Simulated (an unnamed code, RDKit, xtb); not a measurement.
# C2H5FGa: from the formula to a structure, part 2 of 2

Task: start from the formula C2H5FGa (odd number of electrons), draw up candidate structures, narrow them down in stages, and characterise the one that lies lowest at 298.15 K.

xtb, the unnamed code and PySCF; isolated molecules.

## (9) Zero-point energy and free-energy terms

At 298.15 K and 1 atm, ideal gas, rigid rotor and harmonic oscillator:

```
 label                  SMILES     spin  point group  lowest mode (cm⁻¹)  zero-point (kcal/mol)  G − E (kcal/mol)
  c078           C[CH2][Ga][F]  doublet           C1                  28                   41.4              20.8
 c743a     [CH2][Ga]([CH3])[F]  doublet           Cs                  35                   38.3              17.9
c071ar  [F][CH]1[CH2][GaH2]1 ‡  doublet           C1                 124                   36.2              16.7
```

Chiral structures get −RT ln 2 for their mirror image.

‡ marks the bonded skeleton alone, with all bonds drawn single: no Lewis structure was assigned that passes a check against the bond lengths.

## (10) The final energy

Each finalist gets a single point at CCSD(T)/def2-SVP + MP2/def2-TZVPP - MP2/def2-SVP.

c078, CCSD(T)/def2-SVP:

File input.yaml:

```yaml
crystal:
  periodic: [false, false, false]
  atoms:
    - {symbol: C, position_ang: [-0.338187, -0.428353, 0.416940]}
    - {symbol: C, position_ang: [1.156773, -0.460148, 0.162933]}
    - {symbol: F, position_ang: [0.261926, 1.060666, -2.472729]}
    - {symbol: Ga, position_ang: [1.613003, 0.103770, -1.751514]}
    - {symbol: H, position_ang: [-0.874256, -1.161365, -0.197325]}
    - {symbol: H, position_ang: [-0.555801, -0.663485, 1.469059]}
    - {symbol: H, position_ang: [1.708518, 0.256151, 0.789092]}
    - {symbol: H, position_ang: [-0.770247, 0.554060, 0.197020]}
    - {symbol: H, position_ang: [1.605079, -1.447957, 0.326323]}
basis:
  gaussian:
    orbitals: def2-SVP
magnetization:
  spin_polarized: true
  initial_magnetization: 1
correlation:
  method: ccsd_t
  frozen_orbitals: {C: 1, F: 1, H: 0, Ga: 9}
scf:
  omitted_lower_state_checks: [cluster_reference]
```

Launch:

```sh
$ dft run input.yaml --threads 2 --pin off --max-ram 4350MiB --events-out events.jsonl --progress --plain --runs-dir runs
```

The log of the run, shortened:

```text
Warning: RAYON_NUM_THREADS=2 ignored (pool sized by the plan → 2); use --threads N
Functional definition: HF
  name "HF"
[...]
998 factors; integrals over basis functions are off by at most 1.3e-3 eV
[...]
mean field -57170.17814534 eV, -2100.9652955027 hartree, gradient 1.1e-6 eV, S^2 0.769747; 0 other end points of the search recorded, 0 dependent functions left out
12 core orbitals not correlated: weight in the atoms' cores, before any rotation towards them, 1.000 or more for the frozen orbitals, at most 0.000 for the correlated occupied ones
reference -57170.17814534 eV, -2100.9652955027 hartree; 17, 16 occupied and 70, 71 virtual orbitals, 998 factors
second order -18.22573764 eV of doubles, -0.00000000 eV of singles
cycle   1  -18.20000312 eV  change    2.6e-2 eV  update   1.1e-1
[...]
cycle  11  -18.87132431 eV  change   -7.3e-6 eV  update   2.4e-5
perturbative correction -0.52633523 eV, -0.0193424630 hartree
Total energy: -57189.57580488 eV, -2101.6781463427 hartree
Checks for a lower state left out: cluster_reference
```

Wall time 33 s (2 threads of Arm Neoverse V1, shared host); peak memory 0.87 GiB.

## (11) c078 at MP2/def2-TZVPP

File input.yaml:

```yaml
crystal:
  periodic: [false, false, false]
  atoms:
    - symbol: C
      position_ang: [-0.338187, -0.428353, 0.416940]
    - symbol: C
      position_ang: [1.156773, -0.460148, 0.162933]
    - symbol: F
      position_ang: [0.261926, 1.060666, -2.472729]
    - symbol: Ga
      position_ang: [1.613003, 0.103770, -1.751514]
    - symbol: H
      position_ang: [-0.874256, -1.161365, -0.197325]
    - symbol: H
      position_ang: [-0.555801, -0.663485, 1.469059]
    - symbol: H
      position_ang: [1.708518, 0.256151, 0.789092]
    - symbol: H
      position_ang: [-0.770247, 0.554060, 0.197020]
    - symbol: H
      position_ang: [1.605079, -1.447957, 0.326323]
basis:
  gaussian: {orbitals: def2-TZVPP}
magnetization: {spin_polarized: true, initial_magnetization: 1}
correlation: {method: mp2, frozen_orbitals: {C: 1, F: 1, H: 0, Ga: 9}}
```

Launch:

```sh
$ dft run input.yaml --threads 2 --pin off --max-ram 4350MiB --events-out events.jsonl --progress --plain --runs-dir runs
```

The log of the run:

```text
Warning: RAYON_NUM_THREADS=2 ignored (pool sized by the plan → 2); use --threads N
[... 2 set-up lines as earlier in the session ...]
  exchange = exact_x
  correlation = 0
1280 factors; integrals over basis functions are off by at most 1.1e-3 eV
mean field evaluation 1: about -57178.3266 eV, gradient 3.0e1 eV
mean field evaluation 2: about -57178.3320 eV, gradient 3.0e1 eV
mean field evaluation 4: about -57182.6497 eV, gradient 3.2e0 eV
mean field evaluation 8: about -57182.7898 eV, gradient 2.5e-1 eV
mean field -57182.79228716 eV, -2101.4288566646 hartree, gradient 2.6e-6 eV, S^2 0.772218; 0 other end points of the search recorded, 0 dependent functions left out
12 core orbitals not correlated: weight in the atoms' cores, before any rotation towards them, 1.000 or more for the frozen orbitals, at most 0.000 for the correlated occupied ones
reference -57182.79228716 eV, -2101.4288566646 hartree; 17, 16 occupied and 182, 183 virtual orbitals, 1280 factors
second order -22.01257729 eV of doubles, -0.00000000 eV of singles
Total energy: -57204.80486445 eV, -2102.2378039593 hartree
```

Wall time 7.5 s (2 threads of Arm Neoverse V1, shared host).

## (12) c743a at CCSD(T)/def2-SVP

File input.yaml:

```yaml
basis:
  gaussian: {orbitals: def2-SVP}
crystal:
  periodic: [false, false, false]
  atoms:
    - {symbol: C, position_ang: [0.426536, 0.270730, -1.202711]}
    - {symbol: C, position_ang: [0.400968, 0.669091, 2.349838]}
    - {symbol: F, position_ang: [1.073959, 2.910911, 0.248662]}
    - {symbol: Ga, position_ang: [0.609254, 1.193340, 0.481298]}
    - {symbol: H, position_ang: [0.596040, 0.776403, -2.155584]}
    - {symbol: H, position_ang: [0.150168, -0.782196, -1.289126]}
    - {symbol: H, position_ang: [-0.367842, 1.291705, 2.823263]}
    - {symbol: H, position_ang: [0.120255, -0.383748, 2.457921]}
    - {symbol: H, position_ang: [1.340813, 0.842770, 2.887781]}
magnetization: {spin_polarized: true, initial_magnetization: 1}
correlation: {method: ccsd_t, frozen_orbitals: {C: 1, F: 1, H: 0, Ga: 9}}
scf: {omitted_lower_state_checks: [cluster_reference]}
```

Launch:

```sh
$ dft run input.yaml --threads 2 --pin off --max-ram 4350MiB --events-out events.jsonl --progress --plain --runs-dir runs
```

The log of the run, shortened:

```text
Warning: RAYON_NUM_THREADS=2 ignored (pool sized by the plan → 2); use --threads N
[... 2 set-up lines as earlier in the session ...]
[...]
1002 factors; integrals over basis functions are off by at most 1.1e-3 eV
[...]
mean field -57169.96996757 eV, -2100.9576451109 hartree, gradient 3.8e-6 eV, S^2 0.759557; 0 other end points of the search recorded, 0 dependent functions left out
12 core orbitals not correlated: weight in the atoms' cores, before any rotation towards them, 1.000 or more for the frozen orbitals, at most 0.000 for the correlated occupied ones
reference -57169.96996757 eV, -2100.9576451109 hartree; 17, 16 occupied and 70, 71 virtual orbitals, 1002 factors
second order -17.89730363 eV of doubles, -0.00000000 eV of singles
cycle   1  -17.96777411 eV  change   -7.0e-2 eV  update   1.1e-1
[...]
cycle  10  -18.60224139 eV  change    5.1e-6 eV  update   2.1e-5
perturbative correction -0.48114564 eV, -0.0176817761 hartree
Total energy: -57189.05335460 eV, -2101.6589466491 hartree
Checks for a lower state left out: cluster_reference
```

Wall time 32 s (2 threads of Arm Neoverse V1, shared host); peak memory 0.87 GiB.

## (13) Putting it together

Energies in kcal/mol from c078; G adds the thermal terms to the CCSD(T)/def2-SVP + MP2/def2-TZVPP - MP2/def2-SVP energy. The columns left of the relaxed level are at the tight-binding geometries, except for labels with r, relaxed at the screening level.

```
 label                  SMILES     spin  r2SCAN-D4/def2-SVP  PBE0-D3(BJ)/pcseg-1  HF/def2-SVP  MP2/def2-SVP  CCSD(T)/def2-SVP + MP2/def2-TZVPP - MP2/def2-SVP     G  share at equilibrium     T1
  c078           C[CH2][Ga][F]  doublet                 0.0                  0.0          0.0           0.0                                               0.0   0.0               100.0 %  0.015
 c743a     [CH2][Ga]([CH3])[F]  doublet                 9.4                 14.9          4.8          12.4                                              10.0   7.1               < 0.1 %  0.013
c071ar  [F][CH]1[CH2][GaH2]1 ‡  doublet                50.1                 59.6         62.8          64.7                                              59.6  55.5               < 0.1 %  0.018
```

‡ marks the bonded skeleton alone, with all bonds drawn single: no Lewis structure was assigned that passes a check against the bond lengths.

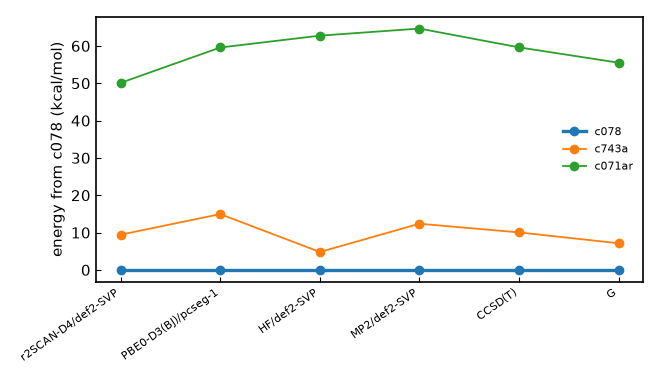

The finalists at each level, measured from c078.

Lowest found: c078, `C[CH2][Ga][F]`, a doublet of point group C1. Bond lengths: C1–C2 1.517 Å, C2–Ga4 2.047 Å, F3–Ga4 1.806 Å, C1–H5 1.096 Å, C1–H6 1.100 Å, C2–H7 1.100 Å, C1–H8 1.096 Å, C2–H9 1.097 Å. Some angles: C1–C2–Ga4 111.7°, C2–Ga4–F3 110.7°, C1–C2–H7 112.7°, C1–C2–H9 113.4°, Ga4–C2–H7 104.0°, Ga4–C2–H9 107.2°, C2–C1–H5 112.0°, C2–C1–H6 110.5°, C2–C1–H8 112.0°, H7–C2–H9 107.3°.

```xyz
9

C    -0.3382   -0.4284    0.4169
C     1.1568   -0.4601    0.1629
F     0.2619    1.0607   -2.4727
Ga    1.6130    0.1038   -1.7515
H    -0.8743   -1.1614   -0.1973
H    -0.5558   -0.6635    1.4691
H     1.7085    0.2562    0.7891
H    -0.7702    0.5541    0.1970
H     1.6051   -1.4480    0.3263
```

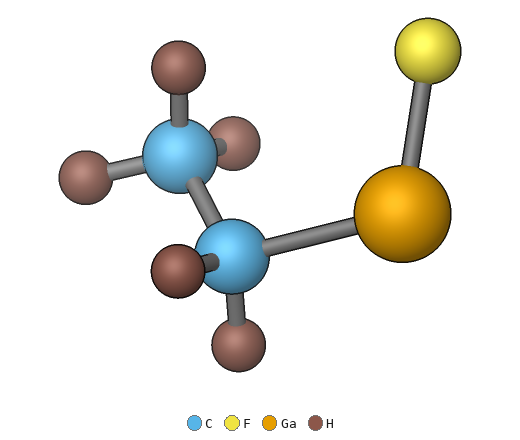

The lowest structure found, seen from a chosen angle (carbon blue, fluorine yellow, gallium amber, hydrogen brown).

## (14) Density, orbitals and dipole (PBE0/def2-TZVPD)

File input.yaml:

```yaml
crystal:
  periodic: [false, false, false]
  atoms:
    - {symbol: C, position_ang: [-0.338187, -0.428353, 0.416940]}
    - {symbol: C, position_ang: [1.156773, -0.460148, 0.162933]}
    - {symbol: F, position_ang: [0.261926, 1.060666, -2.472729]}
    - {symbol: Ga, position_ang: [1.613003, 0.103770, -1.751514]}
    - {symbol: H, position_ang: [-0.874256, -1.161365, -0.197325]}
    - {symbol: H, position_ang: [-0.555801, -0.663485, 1.469059]}
    - {symbol: H, position_ang: [1.708518, 0.256151, 0.789092]}
    - {symbol: H, position_ang: [-0.770247, 0.554060, 0.197020]}
    - {symbol: H, position_ang: [1.605079, -1.447957, 0.326323]}
basis:
  gaussian: {orbitals: def2-TZVPD}
magnetization: {spin_polarized: true, initial_magnetization: 1}
hamiltonian: {xc: {name: PBE0}}
output: {forces: true, orbitals: {seedname: orbitals}}
```

Launch:

```sh
$ dft run input.yaml --threads 2 --pin off --max-ram 4350MiB --events-out events.jsonl --progress --plain --runs-dir runs
```

The log of the run, shortened:

```text
Warning: RAYON_NUM_THREADS=2 ignored (pool sized by the plan → 2); use --threads N
[... 2 set-up lines as earlier in the session ...]
[...]
1224 factors; their error is unknown
[...]
mean field -57240.75933567 eV, -2103.5591064057 hartree, gradient 4.5e-5 eV, S^2 0.756144; 0 other end points of the search recorded, 0 dependent functions left out
[...]
reference -57240.75937763 eV, -2103.5591079476 hartree; 29, 28 occupied and 184, 185 virtual orbitals, 1224 factors
Total energy: -57240.75937763 eV, -2103.5591079476 hartree
Atom 0 at    -0.338187    -0.428353     0.416940 Å, force    -0.148356     0.002712    -0.002616 eV/Å
Atom 1 at     1.156773    -0.460148     0.162933 Å, force     0.190869    -0.034737     0.097010 eV/Å
Atom 2 at     0.261926     1.060666    -2.472729 Å, force     0.346093    -0.229156     0.160338 eV/Å
Atom 3 at     1.613003     0.103770    -1.751514 Å, force    -0.386504     0.210966    -0.083986 eV/Å
Atom 4 at    -0.874256    -1.161365    -0.197325 Å, force     0.070318     0.090954     0.080154 eV/Å
Atom 5 at    -0.555801    -0.663485     1.469059 Å, force     0.029580     0.029981    -0.128911 eV/Å
Atom 6 at     1.708518     0.256151     0.789092 Å, force    -0.088618    -0.090226    -0.106361 eV/Å
Atom 7 at    -0.770247     0.554060     0.197020 Å, force     0.062553    -0.127636     0.032326 eV/Å
Atom 8 at     1.605079    -1.447957     0.326323 Å, force    -0.075935     0.147142    -0.047953 eV/Å
Dipole moment:     0.300717    -0.328666     0.420915 e Å
```

It took 11 s on 2 threads of Arm Neoverse V1, shared host; peak memory 0.69 GiB.

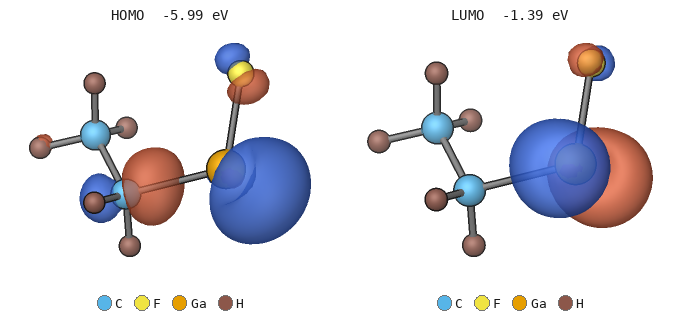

Frontier orbitals of this run (spin up), surfaces at ±0.2 Å^-3/2.

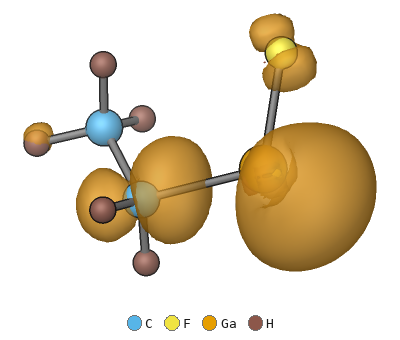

Spin density, surfaces at ±0.03 e/Å³.

## (15) Frequencies after a tight-binding relaxation (GFN2-xTB)

File start.xyz:

```xyz
9
c078
C     -0.338187    -0.428353     0.416940
C      1.156773    -0.460148     0.162933
F      0.261926     1.060666    -2.472729
Ga     1.613003     0.103770    -1.751514
H     -0.874256    -1.161365    -0.197325
H     -0.555801    -0.663485     1.469059
H      1.708518     0.256151     0.789092
H     -0.770247     0.554060     0.197020
H      1.605079    -1.447957     0.326323
```

Launch:

```sh
$ xtb start.xyz --gfn 2 --ohess tight --uhf 1
```

The log of the run, shortened:

```text
* xtb version 6.7.1
[...]
          :  # basis functions                  27          :
[...]
          :  # electrons                        23          :
[...]
          :  Hamiltonian                  GFN2-xTB          :
[...]
          :  net charge                          0          :
          :  unpaired electrons                  1          :
[...]
   *** convergence criteria satisfied after 11 iterations ***
[...]
   *** GEOMETRY OPTIMIZATION CONVERGED AFTER 8 ITERATIONS ***
[...]
   *** convergence criteria satisfied after 3 iterations ***
[...]
         ::                     SUMMARY                     ::
         :::::::::::::::::::::::::::::::::::::::::::::::::::::
         :: total energy             -12.797031985662 Eh    ::
         :: gradient norm              0.000235016573 Eh/a0 ::
         :: HOMO-LUMO gap              4.769905228384 eV    ::
         ::.................................................::
         :: SCC energy               -12.900256554871 Eh    ::
         :: -> isotropic ES            0.028758933095 Eh    ::
         :: -> anisotropic ES          0.003231012718 Eh    ::
         :: -> anisotropic XC          0.004643895878 Eh    ::
         :: -> dispersion             -0.004019001505 Eh    ::
         :: repulsion energy           0.103224569210 Eh    ::
         :: add. restraining           0.000000000000 Eh    ::
         :: total charge               0.000000000000 e     ::
         :::::::::::::::::::::::::::::::::::::::::::::::::::::
[...]
        12        1.0000           -0.3342106              -9.0943 (HOMO)
        13                         -0.1589197              -4.3244 (LUMO)
[...]
molecular dipole:
                 x           y           z       tot (Debye)
 q only:        0.622      -0.732       0.794
   full:        0.811      -0.831       0.831       3.630
molecular quadrupole (traceless):
[...]
          | TOTAL ENERGY              -12.797031985662 Eh   |
          | TOTAL ENTHALPY            -12.726837568309 Eh   |
          | TOTAL FREE ENERGY         -12.766990226116 Eh   |
          | GRADIENT NORM               0.000235045401 Eh/α |
[...]
```

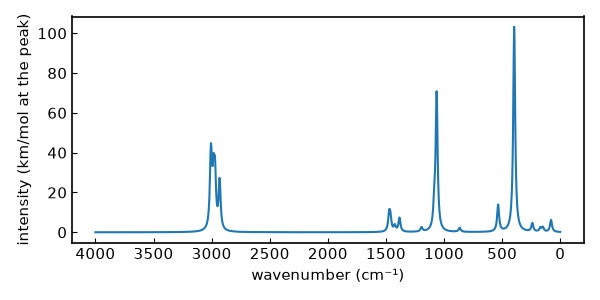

Harmonic infrared spectrum, unscaled, lines broadened by 10 cm⁻¹.

## (16) The cation at the same geometry (PBE0/def2-TZVPD)

input.yaml: that of step 14 with these lines changed.

```diff
@@ -14,4 +14,3 @@
   gaussian: {orbitals: def2-TZVPD}
-magnetization: {spin_polarized: true, initial_magnetization: 1}
+total_charge: 1
 hamiltonian: {xc: {name: PBE0}}
-output: {forces: true, orbitals: {seedname: orbitals}}
```

Launch:

```sh
$ dft run input.yaml --threads 2 --pin off --max-ram 4350MiB --events-out events.jsonl --progress --plain --runs-dir runs
```

The log of the run:

```text
Warning: RAYON_NUM_THREADS=2 ignored (pool sized by the plan → 2); use --threads N
[... 2 set-up lines as earlier in the session ...]
  parameter a = 0.25
  parameter kappa = 0.804
  parameter beta = 0.06672455060314922
  exchange = (1 - a)*pbe_x(kappa = kappa, mu = beta*pi^2/3) + a*exact_x
  correlation = pbe_c(beta = beta)
1224 factors; their error is unknown
mean field evaluation 1: about -57208.8282 eV, gradient 1.1e2 eV
mean field evaluation 2: about -57072.5511 eV, gradient 2.6e2 eV
mean field evaluation 4: about -57229.8287 eV, gradient 3.6e1 eV
mean field evaluation 8: about -57232.5067 eV, gradient 1.2e-1 eV
mean field evaluation 16: about -57232.6665 eV, gradient 5.6e-4 eV
mean field -57232.66652490 eV, -2103.2617010953 hartree, gradient 2.7e-5 eV, S^2 0.000000; 0 other end points of the search recorded, 0 dependent functions left out
reference -57232.66655964 eV, -2103.2617023721 hartree; 28, 28 occupied and 185, 185 virtual orbitals, 1224 factors
Total energy: -57232.66655964 eV, -2103.2617023721 hartree
```

Run time: 4.5 s. Hardware: 2 threads of Arm Neoverse V1, shared host.

Difference from the parent: 8.09 eV. Only this spin of the product was run; a higher spin can lie lower.

## (17) The anion at the same geometry (PBE0/def2-TZVPD)

File input.yaml:

```yaml
basis:
  gaussian: {orbitals: def2-TZVPD}
crystal:
  periodic: [false, false, false]
  atoms:
    - symbol: C
      position_ang: [-0.338187, -0.428353, 0.416940]
    - symbol: C
      position_ang: [1.156773, -0.460148, 0.162933]
    - symbol: F
      position_ang: [0.261926, 1.060666, -2.472729]
    - symbol: Ga
      position_ang: [1.613003, 0.103770, -1.751514]
    - symbol: H
      position_ang: [-0.874256, -1.161365, -0.197325]
    - symbol: H
      position_ang: [-0.555801, -0.663485, 1.469059]
    - symbol: H
      position_ang: [1.708518, 0.256151, 0.789092]
    - symbol: H
      position_ang: [-0.770247, 0.554060, 0.197020]
    - symbol: H
      position_ang: [1.605079, -1.447957, 0.326323]
total_charge: -1
hamiltonian: {xc: pbe0}
scf: {lower_state_search: off}
```

Launch:

```sh
$ dft run input.yaml --threads 2 --pin off --max-ram 4350MiB --events-out events.jsonl --progress --plain --runs-dir runs
```

The log of the run, shortened:

```text
Warning: RAYON_NUM_THREADS=2 ignored (pool sized by the plan → 2); use --threads N
[... 2 set-up lines as earlier in the session ...]
[...]
1224 factors; their error is unknown
[...]
mean field -57241.94361894 eV, -2103.6026280130 hartree, gradient 1.1e-6 eV, S^2 0.000000; 0 other end points of the search recorded, 0 dependent functions left out
reference -57241.94365823 eV, -2103.6026294571 hartree; 29, 29 occupied and 184, 184 virtual orbitals, 1224 factors
Total energy: -57241.94365823 eV, -2103.6026294571 hartree
Checks for a lower state left out: stability, starts, cluster_reference, orbital_swaps, neighbouring_geometries, increment
```

It took 2.8 s on 2 threads of Arm Neoverse V1, shared host.

Parent less the species with the added electron: 1.18 eV.

## (18) The quartet at the same geometry (PBE0/def2-TZVPD)

File input.yaml:

```yaml
basis:
  gaussian: {orbitals: def2-TZVPD}
crystal:
  periodic: [false, false, false]
  atoms:
    - {symbol: C, position_ang: [-0.338187, -0.428353, 0.416940]}
    - {symbol: C, position_ang: [1.156773, -0.460148, 0.162933]}
    - {symbol: F, position_ang: [0.261926, 1.060666, -2.472729]}
    - {symbol: Ga, position_ang: [1.613003, 0.103770, -1.751514]}
    - {symbol: H, position_ang: [-0.874256, -1.161365, -0.197325]}
    - {symbol: H, position_ang: [-0.555801, -0.663485, 1.469059]}
    - {symbol: H, position_ang: [1.708518, 0.256151, 0.789092]}
    - {symbol: H, position_ang: [-0.770247, 0.554060, 0.197020]}
    - {symbol: H, position_ang: [1.605079, -1.447957, 0.326323]}
hamiltonian: {xc: {name: PBE0}}
magnetization: {spin_polarized: true, initial_magnetization: 3}
```

Launch:

```sh
$ dft run input.yaml --threads 2 --pin off --max-ram 4350MiB --events-out events.jsonl --progress --plain --runs-dir runs
```

The log of the run, shortened:

```text
Warning: RAYON_NUM_THREADS=2 ignored (pool sized by the plan → 2); use --threads N
[... 7 set-up lines as earlier in the session ...]
1224 factors; their error is unknown
mean field evaluation 1: about -57227.8092 eV, gradient 4.3e1 eV
mean field evaluation 2: about -57219.6834 eV, gradient 6.5e1 eV
mean field evaluation 4: about -57235.4396 eV, gradient 3.7e0 eV
mean field evaluation 8: about -57235.5132 eV, gradient 2.1e-1 eV
mean field evaluation 16: about -57235.6738 eV, gradient 8.4e-4 eV
mean field -57235.67379614 eV, -2103.3722162751 hartree, gradient 4.7e-5 eV, S^2 3.756048; 0 other end points of the search recorded, 0 dependent functions left out
reference -57235.67383877 eV, -2103.3722178415 hartree; 30, 27 occupied and 183, 186 virtual orbitals, 1224 factors
Total energy: -57235.67383877 eV, -2103.3722178415 hartree
```

It took 11 s on 2 threads of Arm Neoverse V1, shared host; peak memory 0.69 GiB.

It lies 5.09 eV above the doublet.

## (19) Summary of results

What follows sums up all 2 parts.

| quantity | value |
| --- | --- |
| lowest structure found | C[CH2][Ga][F], doublet, C1 |
| next finalist | [CH2][Ga]([CH3])[F], doublet, 7.1 kcal/mol higher in G |
| share at equilibrium, among the finalists | 100.0 % |
| funnel | 39 starts, 20 minima at GFN2-xTB, 5 screening runs, 1 rescued, 3 relaxed, 3 ranked |
| harmonic wavenumbers, lowest and highest (PBE0-D3(BJ)/pcseg-1) | 28 and 3168 cm⁻¹ |
| rotational constants, same geometry | 0.2555, 0.1092, 0.07946 cm⁻¹ |
| dipole moment (PBE0/def2-TZVPD) | 2.94 D |
| HOMO energy (highest over α and β) (PBE0/def2-TZVPD) | -5.99 eV |
| LUMO energy (lowest over α and β) (PBE0/def2-TZVPD) | -2.89 eV |
| vertical ionisation energy (to the singlet cation) | 8.09 eV |
| vertical electron affinity | 1.18 eV |
| vertical quartet less doublet | +5.09 eV |

`C[CH2][Ga][F]` comes out lowest. The margin of 7.1 kcal/mol over the next finalist is beyond the usual error of the last level; it says nothing of structures that weren't ranked. r2SCAN-D4/def2-SVP, PBE0-D3(BJ)/pcseg-1, HF/def2-SVP and MP2/def2-SVP already put its bonding pattern lowest among the structures in one piece. Lowest found is not proven lowest: the search is finite, and each finalist counts with one conformer. Patterns outside the rules of the enumeration were met only by chance.
